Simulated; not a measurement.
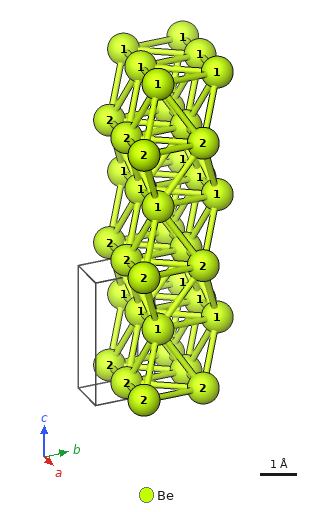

Starting structure of crystalline Be (built on the hcp type). A ball-and-stick model of the cell of the calculation, repeated 3 × 2 × 3 with one cell outlined, seen slightly off an axis.

These are results of DFT PBE, scalar-relativistic, plane waves, PAW, not measurements.

Input
```yaml
crystal:
  lattice:
    - [2.29, 0.0, 0.0]
    - [-1.145, 1.9831981747, 0.0]
    - [0.0, 0.0, 3.58843]
  atoms:
    - { symbol: Be, position: [0.3333333333, 0.6666666667, 0.75] }
    - { symbol: Be, position: [0.6666666667, 0.3333333333, 0.25] }
basis:
  ecutwfc: 600
  ecutrho_ratio: 5
kpoints:
  mp_grid: { grid: [20, 20, 12] }
hamiltonian:
  xc: pbe
scf:
  occupations: { method: gaussian, width: 0.05 }
output:
  forces: true
  stress: true
  eigenvalues: true
relax:
  f_tol: 0.01
  max_steps: 60
  cell: { stress_tol: 0.04 }
```

What does the optimiser find from here?

Answer. After 3 accepted moves (4 points after the start) the energy has fallen by 2.6 meV per atom. All forces vanish by symmetry, so only the cell relaxes. Pressure: −3.43 GPa at the start and 0.00 GPa at the end. The SCF was repeated once at an unchanged geometry on a basis and grid sized afresh for the cell, which shifted the energy by less than 0.05 meV per atom at most. The atoms keep their places relative to the cell (all moves are under 0.005 Å). Cell: a = b 2.290 → 2.268 Å (−1.0 %), c 3.588 → 3.554 Å (−1.0 %). Volume −2.9 %. Some distances before and after: Be1–Be1 2.290 → 2.268 Å, Be1–Be2 2.229 → 2.207 Å. The space group stays P6_3/mmc (No. 194). The run took of the order of 50 core-seconds on a shared host.

Final geometry:

```
CELL_PARAMETERS angstrom
2.26777 0.00000 0.00000
-1.13389 1.96395 0.00000
0.00000 0.00000 3.55381
ATOMIC_POSITIONS crystal
Be 0.33333 0.66667 0.75000
Be 0.66667 0.33333 0.25000
```

The end point in the same view:

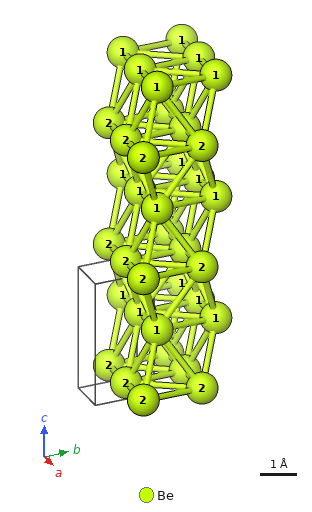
